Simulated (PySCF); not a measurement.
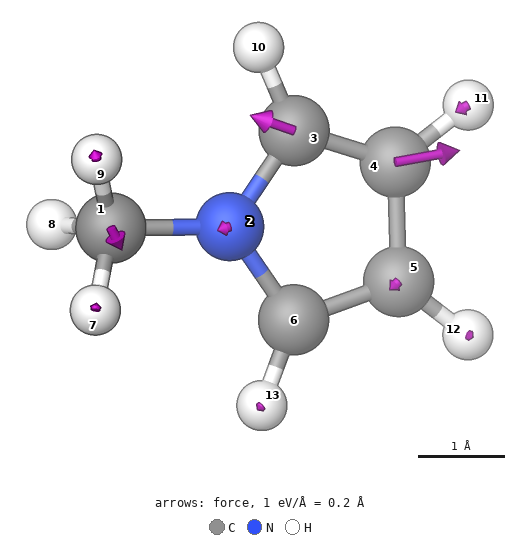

Starting geometry of C₅H₇N with the computed forces as purple arrows. Style: ball-and-stick. Shown at a tilt.

The start comes from GFN2-xTB. Its atoms were then displaced at random by about 0.01 Å.

All numbers below come from PBE0-D3(BJ)/def2-TZVP geometry optimisation, gas phase in PySCF 2.14.0, density-fitted response routines. 

### Is this structure relaxed? If not, where do the atoms go?

It isn't relaxed: the largest force vector, on C4, is 4.09 eV/Å. The final displacements have little in common with the starting forces (cosine between the two patterns 0.20). The energy falls by 0.142 eV in 9 geometry steps. The atom that moves furthest after the best rigid fit is H8 (0.14 Å). Largest moves by element: H 0.14 Å, C 0.04 Å, N 0.02 Å. Among the contacts that change: C3–C4 1.318 → 1.373 Å, C4–H11 1.108 → 1.079 Å, C1–N2 1.461 → 1.438 Å, C1–H9 1.069 → 1.091 Å. Among the angles between lasting bonds that change: H8–C1–H9 112.0° → 108.8°, C5–C4–H11 124.1° → 127.0°, C3–C4–C5 109.4° → 107.2°. The run took 2.6 min on 1 thread of Arm Neoverse V2 (shared host).
